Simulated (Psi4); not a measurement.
# M06-L/cc-pVDZ run of C3H6F2 (SMILES FCCCF)

What is the energy change on altering one bond length of C3H6F2 at M06-L/cc-pVDZ? 

Program for the calculation: Psi4 1.11.

1 further run of the same task is left out (set aside as unsound or not needed).

## (1) The molecule

C3H6F2: 11 atoms, total charge 0, spin state singlet. SMILES: `FCCCF`. The shape is that of a PBE0-D4/def2-TZVP optimisation. This is one conformer, not always the lowest.

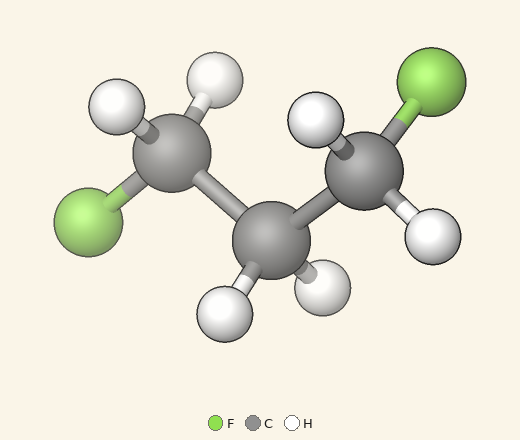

Viewed from a chosen angle; fluorine green, carbon grey, hydrogen white.

## (2) The energy at M06-L/cc-pVDZ

Input file c3h6f2.in:

```
memory 1600 MB

molecule {
  F
  C 1 1.383146
  C 2 1.509437 1 109.75872
  C 3 1.507237 2 112.39969 1 -178.91515
  F 4 1.386267 3 110.30216 2 -63.01854
  H 2 1.095592 1 107.72206 3 -121.11684
  H 2 1.092722 6 108.87347 1 116.80696
  H 3 1.09347 4 109.62604 5 59.14143
  H 3 1.094927 8 107.43834 4 -117.54186
  H 4 1.095414 5 107.32996 3 -121.77506
  H 4 1.092972 10 108.76868 5 116.21199
  symmetry c1
}

set basis cc-pVDZ
set reference rks
set puream true
set e_convergence 1e-09
set d_convergence 1e-08
set scf_type pk
set dft_radial_points 99
set dft_spherical_points 590

e = energy('m06-l')
print_variables()
```

Launch:

```
$ psi4 c3h6f2.in c3h6f2.out -n 1
```

c3h6f2.out:

```text
Psi4 1.11 release

   => Loading Basis Set <=

    Name: CC-PVDZ
    Role: ORBITAL
    Keyword: BASIS

         ---------------------------------------------------------
                                   SCF
                              RKS Reference
                        1 Threads,   1525 MiB Core
         ---------------------------------------------------------

  ==> Geometry <==

    Molecular point group: c1
    Full point group: C1

    Geometry (in Angstrom), charge = 0, multiplicity = 1:

       Center              X                  Y                   Z               Mass
    ------------   -----------------  -----------------  -----------------  -----------------
         F           -0.249680211473     0.732778146564    -2.109334140836    18.998403162730
         C           -0.249680211473     0.732778146564    -0.726188140836    12.000000000000
         C           -0.249680211473    -0.687790109901    -0.215907937720    12.000000000000
         C           -0.276063696787    -0.757323965473     1.289493114757    12.000000000000
         F            0.869683027479    -0.182858951785     1.817688710321    18.998403162730
         H           -1.143122042814     1.272094931778    -0.392690120363     1.007825032230
         H            0.637008980566     1.275490735763    -0.389607256752     1.007825032230
         H            0.632463202093    -1.212894962894    -0.592424248346     1.007825032230
         H           -1.131640183950    -1.210257477357    -0.600667073051     1.007825032230
         H           -1.133359224995    -0.215283187656     1.703217665508     1.007825032230
         H           -0.316116136208    -1.793956789674     1.633551224195     1.007825032230

  Running in c1 symmetry.

  Rotational constants: A =      0.46341  B =      0.07809  C =      0.07217 [cm^-1]
  Rotational constants: A =  13892.57079  B =   2341.18702  C =   2163.49092 [MHz]
  Nuclear repulsion =  184.503536013995927

  Charge       = 0
  Multiplicity = 1
  Electrons    = 42
  Nalpha       = 21
  Nbeta        = 21

  ==> Algorithm <==

  SCF Algorithm Type is PK.
  DIIS enabled.
  MOM disabled.
  Fractional occupation disabled.
  Guess Type is SAD.
  Energy threshold   = 1.00e-09
  Density threshold  = 1.00e-08
  Integral threshold = 1.00e-12

  ==> Primary Basis <==

  Basis Set: CC-PVDZ
    Blend: CC-PVDZ
    Number of shells: 48
    Number of basis functions: 100
    Number of Cartesian functions: 105
    Spherical Harmonics?: true
    Max angular momentum: 2

  ==> DFT Potential <==

   => LibXC <=

    Version 7.1.2

   => Composite Functional: M06-L <=

    M06-L Meta-GGA XC Functional

    Deriv               =              1
    GGA                 =           TRUE
    Meta                =           TRUE

    Exchange Hybrid     =          FALSE
    MP2 Hybrid          =          FALSE

   => Exchange Functionals <=

    1.0000   XC_MGGA_X_M06_L

   => Correlation Functionals <=

    1.0000   XC_MGGA_C_M06_L

   => LibXC Density Thresholds  <==

    XC_MGGA_C_M06_L:  1.00E-12
    XC_MGGA_X_M06_L:  1.00E-15

   => Molecular Quadrature <=

    Radial Scheme          =       TREUTLER
    Pruning Scheme         =           NONE
    Nuclear Scheme         =       TREUTLER

    Blocking Scheme        =         OCTREE
    BS radius alpha        =              1
    Pruning alpha          =              1
    Radial Points          =             99
    Spherical Points       =            590
    Total Points           =         603529
    Total Blocks           =           4302
    Max Points             =            256
    Max Functions          =            100
    Weights Tolerance      =       1.00E-15

  ==> Integral Setup <==

  Using in-core PK algorithm.
   Calculation information:
      Number of atoms:                  11
      Number of AO shells:              48
      Number of primitives:            140
      Number of atomic orbitals:       105
      Number of basis functions:       100

      Integral cutoff                 1.00e-12
      Number of threads:                 1

  Performing in-core PK
  Using 25507550 doubles for integral storage.
  We computed 651720 shell quartets total.
  Whereas there are 692076 unique shell quartets.

  ==> DiskJK: Disk-Based J/K Matrices <==

    J tasked:                  Yes
    K tasked:                   No
    wK tasked:                  No
    Memory [MiB]:              762
    Schwarz Cutoff:          1E-12

  Cached 10.0% of DFT collocation blocks in 0.371 [GiB].

  Minimum eigenvalue in the overlap matrix is 4.6689578854E-03.
  Reciprocal condition number of the overlap matrix is 8.2209434956E-04.
    Using symmetric orthogonalization.

  ==> Pre-Iterations <==

  SCF Guess: Superposition of Atomic Densities via on-the-fly atomic UHF (no occupation information).

   -------------------------
    Irrep   Nso     Nmo
   -------------------------
     A        100     100
   -------------------------
    Total     100     100
   -------------------------

  ==> Iterations <==

                        Total Energy        Delta E     RMS |[F,P]|

   @RKS iter SAD:  -317.01469686551286   -3.17015e+02   0.00000e+00
   @RKS iter   1:  -317.33042966183359   -3.15733e-01   6.71313e-03 DIIS/ADIIS
   @RKS iter   2:  -317.19537950012943    1.35050e-01   8.40566e-03 DIIS/ADIIS
   @RKS iter   3:  -317.57189270282311   -3.76513e-01   8.59800e-04 DIIS/ADIIS
   @RKS iter   4:  -317.57368330095244   -1.79060e-03   4.66746e-04 DIIS/ADIIS
   @RKS iter   5:  -317.57439643771039   -7.13137e-04   8.52277e-05 DIIS
   @RKS iter   6:  -317.57442356595857   -2.71282e-05   2.36103e-05 DIIS
   @RKS iter   7:  -317.57442608544659   -2.51949e-06   8.53491e-06 DIIS
   @RKS iter   8:  -317.57442639675799   -3.11311e-07   1.91981e-06 DIIS
   @RKS iter   9:  -317.57442640868203   -1.19240e-08   7.71382e-07 DIIS
   @RKS iter  10:  -317.57442641067001   -1.98798e-09   2.01256e-07 DIIS
   @RKS iter  11:  -317.57442641086232   -1.92301e-10   2.23338e-08 DIIS
   @RKS iter  12:  -317.57442641086482   -2.50111e-12   5.99269e-09 DIIS
  Energy and wave function converged.

  ==> Post-Iterations <==

   Electrons on quadrature grid:
      Ntotal   =   42.0000003934 ; deviation = 3.934e-07

    Orbital Energies [Eh]
    ---------------------

    Doubly Occupied:

       1A    -24.491103     2A    -24.484932     3A    -10.137461
       4A    -10.129857     5A    -10.070244     6A     -1.171704
       7A     -1.165859     8A     -0.767263     9A     -0.654151
      10A     -0.574274    11A     -0.474487    12A     -0.468694
      13A     -0.449718    14A     -0.436374    15A     -0.413101
      16A     -0.387375    17A     -0.355326    18A     -0.315920
      19A     -0.299382    20A     -0.290068    21A     -0.283592

    Virtual:

      22A      0.061480    23A      0.083988    24A      0.093203
      25A      0.101926    26A      0.115723    27A      0.134251
      28A      0.139700    29A      0.171254    30A      0.219112
      31A      0.229745    32A      0.417084    33A      0.435168
      34A      0.459749    35A      0.472621    36A      0.492170
      37A      0.528351    38A      0.554679    39A      0.577712
      40A      0.595468    41A      0.597714    42A      0.619213
      43A      0.637724    44A      0.651193    45A      0.662945
      46A      0.708527    47A      0.867390    48A      0.883812
      49A      0.896754    50A      1.046596    51A      1.085432
      52A      1.132804    53A      1.152454    54A      1.215736
      55A      1.251482    56A      1.290165    57A      1.303086
      58A      1.320685    59A      1.369985    60A      1.390228
      61A      1.430887    62A      1.553880    63A      1.581961
      64A      1.592141    65A      1.614111    66A      1.623127
      67A      1.640177    68A      1.651936    69A      1.661881
      70A      1.686287    71A      1.693111    72A      1.709300
      73A      1.784745    74A      1.858538    75A      1.887615
      76A      1.912935    77A      1.949754    78A      2.076052
      79A      2.140919    80A      2.184106    81A      2.236392
      82A      2.284643    83A      2.388621    84A      2.395831
      85A      2.448931    86A      2.511988    87A      2.549102
      88A      2.570844    89A      2.600352    90A      2.620908
      91A      3.619446    92A      3.623698    93A      3.628962
      94A      3.633213    95A      3.835865    96A      3.847452
      97A      3.862141    98A      3.874761    99A      4.069166
     100A      4.086677

    Final Occupation by Irrep:
              A
    DOCC [    21 ]
    NA   [    21 ]
    NB   [    21 ]

  @RKS Final Energy:  -317.57442641086482

   => Energetics <=

    Nuclear Repulsion Energy =            184.5035360139959266
    One-Electron Energy =                -802.8865431953394136
    Two-Electron Energy =                 340.3244394254772942
    DFT Exchange-Correlation Energy =     -39.5158586549986381
    Empirical Dispersion Energy =           0.0000000000000000
    VV10 Nonlocal Energy =                  0.0000000000000000
    Total Energy =                       -317.5744264108648167

Computation Completed

Properties will be evaluated at   0.000000,   0.000000,   0.000000 [a0]

Properties computed using the SCF density matrix

 Multipole Moments:

 ------------------------------------------------------------------------------------
     Multipole            Electronic (a.u.)      Nuclear  (a.u.)        Total (a.u.)
 ------------------------------------------------------------------------------------

 L = 1.  Multiply by 2.5417464519 to convert [e a0] to [Debye]
 Dipole X            :          2.3749552           -2.8861499           -0.5111948
 Dipole Y            :          1.9451489           -2.2857174           -0.3405685
 Dipole Z            :         -1.1971611            1.5513773            0.3542162
 Magnitude           :                                                    0.7090671

 ------------------------------------------------------------------------------------

	total time  =         56 seconds =       0.93 minutes

  Variable Map:
  ----------------------------------------------------------------------------
  "CURRENT ENERGY"              =>    -317.574426410865
  "CURRENT REFERENCE ENERGY"    =>    -317.574426410865
  "DD SOLVATION ENERGY"         =>       0.000000000000
  "DFT FUNCTIONAL TOTAL ENERGY" =>    -317.574426410865
  "DFT TOTAL ENERGY"            =>    -317.574426410865
  "DFT VV10 ENERGY"             =>       0.000000000000
  "DFT XC ENERGY"               =>     -39.515858654999
  "GRID ELECTRONS ALPHA"        =>      21.000000196679
  "GRID ELECTRONS BETA"         =>      21.000000196679
  "GRID ELECTRONS TOTAL"        =>      42.000000393358
  "NUCLEAR REPULSION ENERGY"    =>     184.503536013996
  "ONE-ELECTRON ENERGY"         =>    -802.886543195339
  "PCM POLARIZATION ENERGY"     =>       0.000000000000
  "PE ENERGY"                   =>       0.000000000000
  "SCF ITERATION ENERGY"        =>    -317.574426410865
  "SCF ITERATIONS"              =>      12.000000000000
  "SCF TOTAL ENERGY"            =>    -317.574426410865
  "TWO-ELECTRON ENERGY"         =>     340.324439425477
  "XC GRID RADIAL POINTS"       =>      99.000000000000
  "XC GRID SPHERICAL POINTS"    =>     590.000000000000
  "XC GRID TOTAL POINTS"        =>  603529.000000000000

  Array Variable Map:
  ----------------------------------------------------------------------------
  "CURRENT DIPOLE"              =>      -0.511194777436 ... 0.354216239411 1 by 3
  "SCF DIPOLE"                  =>      -0.511194777436 ... 0.354216239411 1 by 3
  "SCF TOTAL ENERGIES"          =>    -317.014696865513 ... -317.574426410865 1 by 13

    Psi4 run time: 0:00:56.43
```

Wall time 58 s (1 thread of Intel Xeon Platinum 8488C (Sapphire Rapids), shared host); peak memory 0.85 GiB.

[end of part 1 of 2]
